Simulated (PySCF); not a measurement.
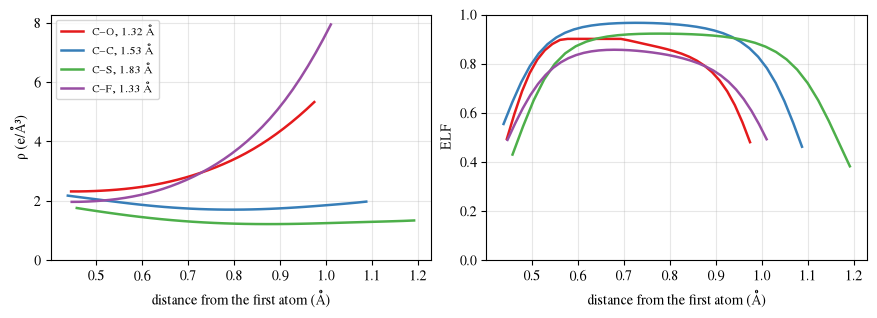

*C4H5F3OS. Electron density and ELF along straight lines between neighbouring atoms. The curves leave out the atomic cores.*

Geometry: GFN2-xTB.

The calculation used B3LYP/def2-SVPD, SCF density, gas phase in PySCF 2.14.0.

Input file:

```
{"job": {"kind": "uv", "xc": "B3LYP", "basis": "def2-SVPD", "nstates": 8, "ntriplets": 3}, "charge": 0, "multiplicity": 1}
F     -2.943156     1.668251     0.064378
C     -2.256026     0.564605     0.322614
F     -2.492660     0.236264     1.599332
F     -2.811399    -0.423988    -0.405829
O     -0.981441     0.764174     0.036227
C     -0.099016    -0.332466     0.251498
C      1.256399    -0.071961    -0.400533
C      2.102954    -0.277469     0.857346
S      0.624764    -0.424182     1.933386
H     -0.592880    -1.267670    -0.024436
H      1.293618     0.953322    -0.764034
H      1.487075    -0.749787    -1.220279
H      2.733687     0.560419     1.139990
H      2.677401    -1.199985     0.868200
```

Launched as:

```sh
OMP_NUM_THREADS=1 python probes_run.py task.json out
```

Q: What kind of bonding do the profiles show?

A: C–O (1.32 Å): the density is about 2.6 e/Å³ at the midpoint, with its minimum of 2.3 e/Å³ about 0.5 Å from C; the ELF peaks at about 0.90 between the atoms, as expected for a polar covalent bond.
C–C (1.53 Å): the density is about 1.7 e/Å³ at the midpoint; the ELF peaks at about 0.95 between the atoms; localised, covalent bonding.
C–S (1.83 Å): the density is about 1.2 e/Å³ at the midpoint; the ELF peaks at about 0.90 between the atoms: a covalent bond.
C–F (1.33 Å): the density is about 2.5 e/Å³ at the midpoint; the ELF peaks at about 0.85 between the atoms (a polar covalent bond).

The TDDFT B3LYP/def2-SVPD run behind this (14 atoms in its input) needed 63 s on one thread of Intel Xeon Platinum 8488C, with a peak memory of 0.95 GiB. The host was shared, so the time is rough.
